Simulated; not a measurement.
# Run report: AgC18, nudged elastic band (part 3 of 3)

Continued. System: AgC18 (slab, 19 atoms in the cell). Method: DFT PBEsol, scalar-relativistic, plane waves, PAW, spin-polarised; cutoff 420 eV, 2×2×1 k-mesh, Fermi–Dirac smearing of 0.02 eV, collinear spins. It belongs to a series of runs on one base structure; here: band between the two ends.

Geometry of the input (Å; fractional positions):
```
7.3980  0.0000  0.0000
-3.6990  6.4069  0.0000
0.0000  0.0000  12.0000
C  -0.0044  -0.0078  0.0808
C  0.2178  0.1029  0.0808
C  -0.0062  0.3248  0.0838
C  0.2178  0.4368  0.0900
C  -0.0043  0.6592  0.0808
C  0.2177  0.7705  0.0808
C  0.3291  -0.0075  0.0799
C  0.5512  0.1035  0.0803
C  0.3299  0.3248  0.0839
C  0.5515  0.4368  0.0808
C  0.3299  0.6608  0.0838
C  0.5516  0.7704  0.0807
C  0.6623  -0.0075  0.0799
C  0.8840  0.1030  0.0808
C  0.6622  0.3255  0.0799
C  0.8841  0.4367  0.0808
C  0.6624  0.6591  0.0808
C  0.8845  0.7702  0.0807
Ag 0.2191  0.4360  0.2856
```

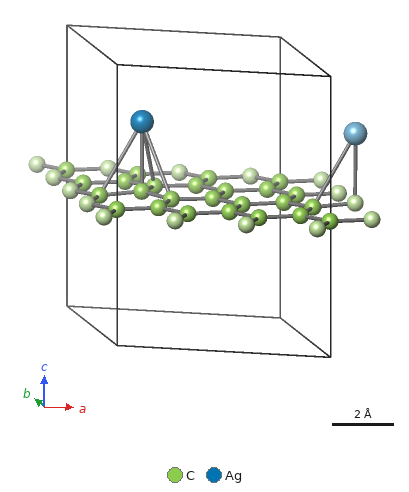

Figure 1. The structure as given in the input (ball-and-stick view of the cell of the calculation, with the vacuum cut short, seen slightly off an axis; neighbours outside the cell are drawn fainter).

Output, continued:
```
--- Per-component energies (eV) ---
  E_band       = -1246.046219
  E_kinetic    = 2162.819290
  E_local      = -23005.068637  (includes V_loc(G=0)·N_el)
  E_nonlocal   = 578.032024
  E_hartree    = 10426.941178
  E_xc         = -1036.802262
  E_vxc        = -1294.127347  (∫ρ·V_xc dr)
  E_paw        = -5556.327280  (= ΣΔE_a)
  E_vpaw       = -541.583644  (= ΣTr[D̂ρ^β])
  E_aug_tail   = 0.000442  (compensation charges beyond the density's cutoff)
  E_ewald      = 4470.440505
  E_core_change = 0.702548  (= ΣΔE_core)
  E_smearing   = -0.011949  (= −TS)
  E_closure    = 0.000000  (closes the sum)
  Σ components = -11959.274140   (vs F -11959.274140, Δ=0.00e0)
--- Forces (eV/Å), atoms counted from 1 ---
  atom   1  C     -0.00489711    -0.02004239     0.00031606
  atom   2  C      0.01305315     0.00124670     0.00029302
  atom   3  C     -0.00320255    -0.00273713     0.00026388
  atom   4  C     -0.01029495     0.01067504     0.01948944
  atom   5  C     -0.00905069     0.01280995     0.00123853
[...]
  atom   6  C      0.00227521    -0.00831948     0.00097263
  atom   7  C     -0.00090105     0.01222071     0.00115157
  atom   8  C     -0.00200590     0.00473230    -0.00191964
  atom   9  C      0.01573295    -0.00738402    -0.00414393
  atom  10  C      0.01493847    -0.02432502    -0.00032667
  atom  11  C      0.00243658     0.01905651    -0.00132983
  atom  12  C     -0.00123798     0.00327469    -0.00379169
  atom  13  C      0.00797649    -0.00135770    -0.00264245
  atom  14  C     -0.01578450    -0.00182678    -0.00054704
  atom  15  C     -0.00737149     0.00103871     0.00266713
  atom  16  C     -0.00584334    -0.01878487     0.00005179
  atom  17  C      0.00773271     0.01941852    -0.00614783
  atom  18  C     -0.00300300    -0.00085348     0.00005423
  atom  19  Ag    -0.00054973     0.00117055    -0.00561585
  max |Σ_I F_I| component: 3.34e-5 eV/Å
--- Band table (eV; the first three rows and the last of 8) ---
  k-point 0 ↑: bands = ["-91.7440", "-55.3384", "-55.2753", "-55.2729", "-19.9067", "-17.4339", "-17.4027", "-17.2932", "-17.2911", "-17.2671", "-17.1981", "-13.0067", "-12.9813", "-12.9384", "-12.8861", "-11.0386", "-11.0040", "-10.0960", "-10.0616", "-10.0328", "-10.0184", "-9.9802", "-9.9206", "-8.2319", "-6.2813", "-6.2715", "-6.2202", "-6.1763", "-6.1095", "-6.0906", "-5.7715", "-5.5357", "-5.2171", "-5.0922", "-5.0551", "-4.9412", "-4.2153", "-4.1892", "-4.1641", "-4.0854", "-4.0049", "-3.4292", "-3.3433", "-0.7054", "-0.5102", "-0.4649", "-0.3114", "-0.1552", "3.2297", "3.4601", "3.5555", "3.6356", "4.3668", "4.4246", "4.4602", "4.5512", "4.6233", "4.6386", "4.6509", "5.9554", "5.9644", "6.2049", "6.2682", "6.9304", "6.9424"]
  k-point 1 ↑: bands = ["-91.7440", "-55.3384", "-55.2753", "-55.2729", "-19.2976", "-19.2080", "-17.9828", "-17.9175", "-15.5072", "-15.4835", "-15.4577", "-15.4081", "-14.6062", "-13.6841", "-11.8474", "-11.7791", "-11.7651", "-11.7429", "-8.5296", "-8.5104", "-8.4300", "-8.4199", "-8.1480", "-8.0512", "-7.6397", "-7.2964", "-6.9028", "-6.8407", "-6.7913", "-6.0478", "-5.8375", "-5.7571", "-5.7163", "-4.6058", "-4.5685", "-4.5076", "-4.3757", "-4.2734", "-4.2306", "-4.2295", "-3.0372", "-3.0235", "-3.0199", "-2.9487", "-2.6580", "-0.3998", "1.1818", "1.9283", "1.9566", "2.1220", "2.1251", "2.7669", "3.4881", "4.0752", "4.2488", "4.4345", "4.9455", "5.0267", "5.9033", "5.9439", "6.0648", "6.1168", "6.5648", "6.5763", "6.8893"]
  k-point 2 ↑: bands = ["-91.7440", "-55.3384", "-55.2753", "-55.2729", "-19.3090", "-19.1938", "-17.9759", "-17.9301", "-15.5021", "-15.4853", "-15.4525", "-15.4120", "-14.6254", "-13.6396", "-11.8476", "-11.8337", "-11.7625", "-11.7263", "-8.5359", "-8.4906", "-8.4392", "-8.4003", "-8.1977", "-8.1195", "-7.6241", "-7.2758", "-6.8691", "-6.8003", "-6.7669", "-5.9701", "-5.9420", "-5.7415", "-5.6413", "-4.6870", "-4.5454", "-4.4670", "-4.3958", "-4.3216", "-4.2678", "-4.1939", "-3.0364", "-3.0280", "-3.0043", "-2.9212", "-2.7382", "-0.3685", "1.1611", "1.9215", "1.9939", "2.1292", "2.1565", "2.6885", "3.5507", "4.0733", "4.2431", "4.4259", "4.9480", "5.0186", "5.8552", "5.9493", "6.0843", "6.1526", "6.5699", "6.5862", "6.7357"]
  k-point 3 ↓: bands = ["-91.7471", "-55.3365", "-55.2695", "-55.2662", "-19.3089", "-19.1993", "-17.9761", "-17.9359", "-15.5007", "-15.4898", "-15.4552", "-15.4179", "-14.6304", "-13.6406", "-11.8480", "-11.8352", "-11.7652", "-11.7316", "-8.5357", "-8.4897", "-8.4423", "-8.4023", "-8.2007", "-8.1226", "-7.6164", "-7.2843", "-6.8691", "-6.8016", "-6.7680", "-5.9661", "-5.9436", "-5.7428", "-5.6430", "-4.6678", "-4.5434", "-4.3919", "-4.3253", "-4.2221", "-4.1720", "-4.1034", "-3.0350", "-3.0294", "-2.9820", "-2.9020", "-2.7380", "0.1647", "1.1774", "1.9407", "2.0157", "2.1220", "2.1491", "2.9363", "3.9062", "4.1774", "4.5162", "4.6379", "5.0926", "5.3013", "5.8493", "5.9637", "6.1811", "6.2349", "6.8113", "6.8837", "6.9363"]
this run last wrote the band of iteration 8 to [file]
--- NEB band (5 images, 8 band iterations, 960 SCF iterations) ---
  forward barrier  = 0.009459 eV
  backward barrier = 0.009459 eV
  lagrangian_above_aufbau_ev (what the smearing adds, to first order; not taken off the barriers): saddle image -0.008523 eV, end points -0.009265 and -0.009265 eV
  climbing image's point = of a kind that is not told: a solve is, or may be, on another electronic state (lowest curvatures found: -0.01 and 10.97 eV/Å²)
  the energy between two images, or of the climbing one moved across the path, is not told, or not asked to its end, so that a barrier can be hidden there: a solve is, or may be, on another electronic state
  energies are F+E_penalty+E_count in eV, relative to image 0
  image     s (Å)  Δ vs image 0  max|band force component| (eV/Å)     M (μB)  M_abs (μB)
      0    0.0000      0.000000                                 —    +0.7209      1.5631
  *   1    0.6209      0.009459                          2.436e-2    +0.4734      0.6873
      2    1.3439      0.000343                          2.389e-2    -0.7172      1.5513
      3    2.0671      0.009396                          4.410e-3    -0.4702      0.6495
      4    2.7904      0.000000                                 —    +0.7209      1.5621
  climbing-image geometry (image 1):
  cell:  # Å, volume = 568.7750 Å³
    - [7.398, 0.0, 0.0]
    - [-3.699, 6.406856, 0.0]
    - [0.0, 0.0, 12.0]
  atoms:
    - { symbol: C, position: [-0.0022776504424483067, -0.008060653123046995, 0.08081576777851554] }
    - { symbol: C, position: [0.21919278928820746, 0.10300817889957489, 0.08032197322951357] }
    - { symbol: C, position: [-0.003588107092554721, 0.3232456925906824, 0.08245366539517618] }
    - { symbol: C, position: [0.2187643999500383, 0.43404167027834983, 0.08838877211661679] }
    - { symbol: C, position: [-0.003678704447964143, 0.6575933820616174, 0.08062865157546817] }
    - { symbol: C, position: [0.22040138899634107, 0.7708529097765914, 0.08226397126332338] }
    - { symbol: C, position: [0.331328043041126, -0.008913375536804055, 0.08028305191880758] }
    - { symbol: C, position: [0.5528913829061733, 0.10230804578813868, 0.08078851198900867] }
    - { symbol: C, position: [0.3302558072469002, 0.3232662670512791, 0.08249996816502841] }
    - { symbol: C, position: [0.5542945005901594, 0.43667175141349673, 0.08067479872760537] }
    - { symbol: C, position: [0.33184467356226516, 0.6602348663659456, 0.08786648107813173] }
    - { symbol: C, position: [0.5538701604650595, 0.7708197410826888, 0.08239925828935088] }
    - { symbol: C, position: [0.6632109367045185, -0.00887558126879288, 0.08036760490661007] }
    - { symbol: C, position: [0.8872751790656308, 0.1030267113095761, 0.08036570140324314] }
    - { symbol: C, position: [0.664393103075837, 0.3253036234442589, 0.08034493306552548] }
    - { symbol: C, position: [0.8857833610952908, 0.43665242050730324, 0.08059618594978732] }
    - { symbol: C, position: [0.6647063878987709, 0.6575610420130964, 0.08077658716901591] }
    - { symbol: C, position: [0.8862116165486953, 0.7689303928493944, 0.08047926777697009] }
    - { symbol: Ag, position: [0.26871053904795345, 0.5339142419966505, 0.2826842782023016] }
```

The last band as extended XYZ (Å, eV, eV/Å):
```
19
Lattice="7.3980 0.0000 0.0000 -3.6990 6.4069 0.0000 0.0000 0.0000 12.0000" Properties=species:S:1:pos:R:3:forces:R:3 image=0 energy=-11959.28360
C    -0.0037   -0.0499    0.9695   -0.0113   0.0008   0.0027
C     1.2304    0.6595    0.9698    0.0080   0.0104  -0.0006
C    -1.2473    2.0810    1.0056   -0.0084  -0.0067   0.0033
C    -0.0044    2.7985    1.0798    0.0143   0.0065   0.0026
C    -2.4704    4.2233    0.9699   -0.0084  -0.0178  -0.0013
C    -1.2393    4.9365    0.9691    0.0146   0.0078   0.0026
C     2.4628   -0.0482    0.9592    0.0002  -0.0038   0.0002
C     3.6949    0.6631    0.9640    0.0023  -0.0109   0.0001
C     1.2393    2.0812    1.0067   -0.0046  -0.0041  -0.0036
C     2.4646    2.7983    0.9700    0.0088   0.0055  -0.0017
C    -0.0039    4.2336    1.0052   -0.0078  -0.0014  -0.0007
C     1.2305    4.9362    0.9690    0.0011   0.0134   0.0029
C     4.9272   -0.0479    0.9590   -0.0075  -0.0090   0.0012
C     6.1589    0.6599    0.9697    0.0079   0.0014  -0.0041
C     3.6953    2.0852    0.9591   -0.0106   0.0097   0.0041
C     4.9249    2.7980    0.9698    0.0014   0.0124  -0.0038
C     2.4624    4.2230    0.9698   -0.0010  -0.0137  -0.0021
C     3.6949    4.9343    0.9679    0.0031  -0.0009   0.0011
Ag    0.0082    2.7934    3.4266   -0.0020   0.0004  -0.0029
19
Lattice="7.3980 0.0000 0.0000 -3.6990 6.4069 0.0000 0.0000 0.0000 12.0000" Properties=species:S:1:pos:R:3:forces:R:3 image=1 energy=-11959.27414
C     0.0130   -0.0516    0.9698   -0.0049  -0.0200   0.0003
C     1.2406    0.6600    0.9639    0.0131   0.0012   0.0003
C    -1.2222    2.0710    0.9894   -0.0032  -0.0027   0.0003
C     0.0129    2.7808    1.0607   -0.0103   0.0107   0.0195
C    -2.4597    4.2131    0.9675   -0.0091   0.0128   0.0012
C    -1.2209    4.9387    0.9872    0.0023  -0.0083   0.0010
C     2.4841   -0.0571    0.9634   -0.0009   0.0122   0.0012
C     3.7119    0.6555    0.9695   -0.0020   0.0047  -0.0019
C     1.2475    2.0711    0.9900    0.0157  -0.0074  -0.0041
C     2.4854    2.7977    0.9681    0.0149  -0.0243  -0.0003
C     0.0128    4.2300    1.0544    0.0024   0.0191  -0.0013
C     1.2463    4.9385    0.9888   -0.0012   0.0033  -0.0038
C     4.9393   -0.0569    0.9644    0.0080  -0.0014  -0.0026
C     6.1830    0.6601    0.9644   -0.0158  -0.0018  -0.0005
C     3.7119    2.0842    0.9641   -0.0074   0.0010   0.0027
C     4.9378    2.7976    0.9672   -0.0058  -0.0188   0.0001
C     2.4852    4.2129    0.9693    0.0077   0.0194  -0.0061
C     3.7119    4.9264    0.9658   -0.0030  -0.0009   0.0001
Ag    0.0130    3.4207    3.3922   -0.0006   0.0012  -0.0056
19
Lattice="7.3980 0.0000 0.0000 -3.6990 6.4069 0.0000 0.0000 0.0000 12.0000" Properties=species:S:1:pos:R:3:forces:R:3 image=2 energy=-11959.28326
C     0.0297   -0.0649    0.9644   -0.0018   0.0055   0.0007
C     1.2616    0.6469    0.9596   -0.0006  -0.0112  -0.0019
C    -1.2043    2.0678    0.9696   -0.0029  -0.0057   0.0034
C     0.0289    2.7704    1.0084    0.0204   0.0118  -0.0096
C    -2.4390    4.2055    0.9687   -0.0086   0.0081   0.0008
C    -1.2130    4.9242    1.0046   -0.0031  -0.0032   0.0023
C     2.4954   -0.0620    0.9694   -0.0157  -0.0048   0.0004
C     3.7279    0.6475    0.9703    0.0168   0.0026  -0.0001
C     1.2652    2.0668    0.9703   -0.0215   0.0198   0.0045
C     2.4969    2.7819    0.9697   -0.0041   0.0169   0.0011
C     0.0295    4.2074    1.0803    0.0082  -0.0244  -0.0031
C     1.2724    4.9251    1.0055    0.0082  -0.0234   0.0024
C     4.9635   -0.0631    0.9701   -0.0092   0.0145  -0.0040
C     6.1959    0.6459    0.9592    0.0087   0.0060   0.0015
C     3.7287    2.0707    0.9678    0.0031   0.0008   0.0000
C     4.9608    2.7829    0.9690    0.0005  -0.0041   0.0009
C     2.4998    4.2066    0.9700   -0.0216  -0.0147  -0.0027
C     3.7279    4.9192    0.9595    0.0194  -0.0025  -0.0001
Ag    0.0141    4.1479    3.4236    0.0037   0.0081   0.0033
19
Lattice="7.3980 0.0000 0.0000 -3.6990 6.4069 0.0000 0.0000 0.0000 12.0000" Properties=species:S:1:pos:R:3:forces:R:3 image=3 energy=-11959.27420
C     0.0117   -0.0594    0.9694   -0.0015  -0.0016  -0.0004
C     1.2489    0.6549    0.9646    0.0033   0.0007  -0.0001
C    -1.2198    2.0830    0.9639   -0.0014   0.0036   0.0003
C     0.0056    2.7827    0.9895   -0.0034   0.0038   0.0002
C    -2.4477    4.2096    0.9637    0.0029  -0.0011   0.0009
C    -1.2289    4.9210    0.9893   -0.0012  -0.0044   0.0003
C     2.4797   -0.0504    0.9677   -0.0025   0.0035   0.0004
C     3.7059    0.6573    0.9679   -0.0009   0.0036  -0.0007
C     1.2535    2.0734    0.9679    0.0025  -0.0017   0.0005
C     2.4796    2.7814    0.9680    0.0008  -0.0019   0.0000
C     0.0026    4.2066    1.0601   -0.0019  -0.0037   0.0008
C     1.2580    4.9314    1.0585    0.0035  -0.0007  -0.0010
C     4.9538   -0.0523    0.9888    0.0006   0.0021   0.0005
C     6.1792    0.6477    0.9637   -0.0004  -0.0006  -0.0002
C     3.7104    2.0760    0.9649   -0.0024  -0.0022   0.0000
C     4.9476    2.7903    0.9694    0.0032   0.0003  -0.0001
C     2.4890    4.2169    0.9891   -0.0018   0.0003  -0.0011
C     3.7078    4.9281    0.9637    0.0001   0.0008   0.0003
Ag    0.6134    4.5622    3.3898    0.0005  -0.0008  -0.0004
19
Lattice="7.3980 0.0000 0.0000 -3.6990 6.4069 0.0000 0.0000 0.0000 12.0000" Properties=species:S:1:pos:R:3:forces:R:3 image=4 energy=-11959.28360
C    -0.0036   -0.0483    0.9698   -0.0010  -0.0137  -0.0021
C     1.2289    0.6630    0.9679    0.0031  -0.0009   0.0011
C    -1.2378    2.0877    0.9590   -0.0075  -0.0090   0.0012
C    -0.0061    2.7956    0.9697    0.0079   0.0014  -0.0041
C    -2.4697    4.2208    0.9591   -0.0106   0.0097   0.0041
C    -1.2401    4.9336    0.9698    0.0014   0.0124  -0.0038
C     2.4616   -0.0480    0.9699   -0.0084  -0.0178  -0.0013
C     3.6927    0.6652    0.9691    0.0146   0.0078   0.0026
C     1.2293    2.0857    0.9695   -0.0113   0.0007   0.0027
C     2.4634    2.7951    0.9698    0.0080   0.0104  -0.0006
C    -0.0143    4.2167    1.0056   -0.0084  -0.0067   0.0033
C     1.2286    4.9341    1.0798    0.0143   0.0065   0.0026
C     4.9281   -0.0376    1.0052   -0.0078  -0.0014  -0.0007
C     6.1625    0.6649    0.9690    0.0011   0.0134   0.0029
C     3.6958    2.0874    0.9592    0.0002  -0.0038   0.0002
C     4.9279    2.7987    0.9640    0.0023  -0.0109   0.0001
C     2.4723    4.2168    1.0067   -0.0046  -0.0041  -0.0036
C     3.6976    4.9339    0.9700    0.0088   0.0055  -0.0017
Ag    1.2412    4.9290    3.4266   -0.0020   0.0004  -0.0029
```

Summary:

```json
{"quantity": "outcome", "value": "converged"}
{"quantity": "highest image above the start", "value": "0.009 eV"}
{"quantity": "highest image above the end", "value": "0.009 eV"}
{"quantity": "electrons treated", "value": "91"}
{"quantity": "wall time", "value": "22 min (CPU time 30 min)"}
{"quantity": "peak memory", "value": "1.9 GiB"}
```

Remarks:

The electronic state found may not be the lowest one. Notes on the run: the magnetisation did not meet its threshold; a screening estimate came out negative during mixing; starting moments were lost or changed. The k-point mesh may be coarse for a cell of this size, so the results may not be converged.

Hardware used: 2 threads of Arm Neoverse V2. The host was shared with other jobs. The program was a development build.
